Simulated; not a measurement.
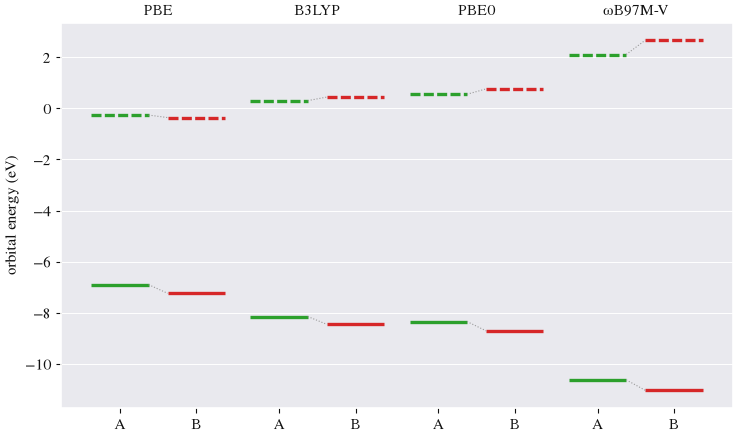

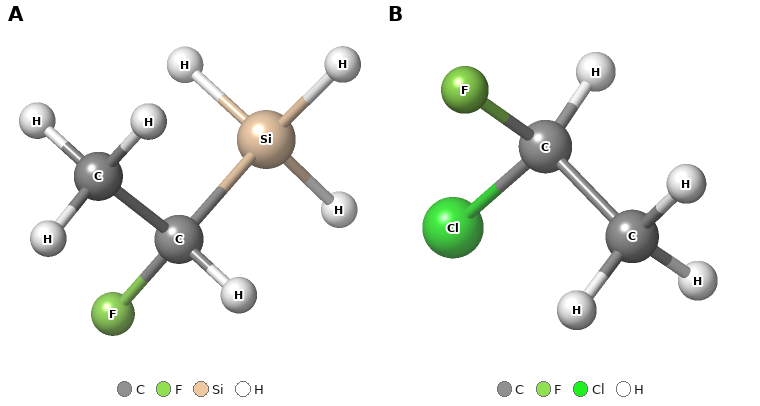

One change: A, C₂H₇FSi (SMILES C[C@@H](F)[SiH3]), becomes B, C₂H₄ClF (SMILES C[C@H](F)Cl). SiH₃ on C is replaced by Cl. HOMO (solid) and LUMO (dashed) computed in def2-TZVPP at PBE0-D4/def2-TZVP geometries, both minima by their frequencies, gas phase. Empty levels above zero depend strongly on the basis.

Question: What does the change do to HOMO and LUMO?

Answer: PBE: the HOMO falls by 0.34 eV, the LUMO falls by 0.10 eV, and the separation goes from 6.64 to 6.88 eV. B3LYP: the HOMO falls by 0.31 eV, the LUMO rises by 0.14 eV, and the separation goes from 8.45 to 8.90 eV. PBE0: the HOMO falls by 0.36 eV, the LUMO rises by 0.21 eV, and the separation goes from 8.89 to 9.47 eV. ωB97M-V: the HOMO falls by 0.41 eV, the LUMO rises by 0.56 eV, and the separation goes from 12.73 to 13.70 eV.

Question: Do the functionals agree on the effect?

Answer: Not on every direction; the HOMO shift lies between −0.41 and −0.31 eV and the LUMO shift between −0.10 and 0.56 eV, while the separations themselves differ by up to 6.8 eV between functionals.
